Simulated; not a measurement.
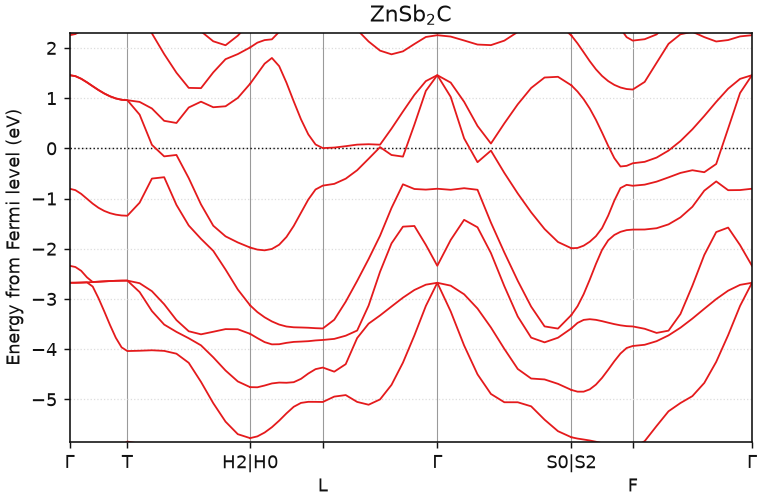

Band structure. Energies are counted from the Fermi level.

> What lattice type does the k path imply?

A rhombohedral lattice: the path Γ–T–H2|H0–L–Γ–S0|S2–F–Γ runs through the special points of its Brillouin zone.

The material is ZnSb$_{2}$C, space group R3m (No. 160), 4 atoms in the cell.

Level of theory: DFT, PBE, plane waves, PAW, no spin polarisation, 8×8×8 k mesh, Fermi-Dirac smearing of 0.02 eV.

> Metal, semiconductor or insulator?

A metal: 2 bands cross the Fermi level along this path.

Run time: the PBE band structure behind this (4 atoms in its input) took 15 s on 2 threads of Arm Neoverse V1, with a peak memory of 0.42 GiB. The host was shared, so the time is rough. The program was a development build.
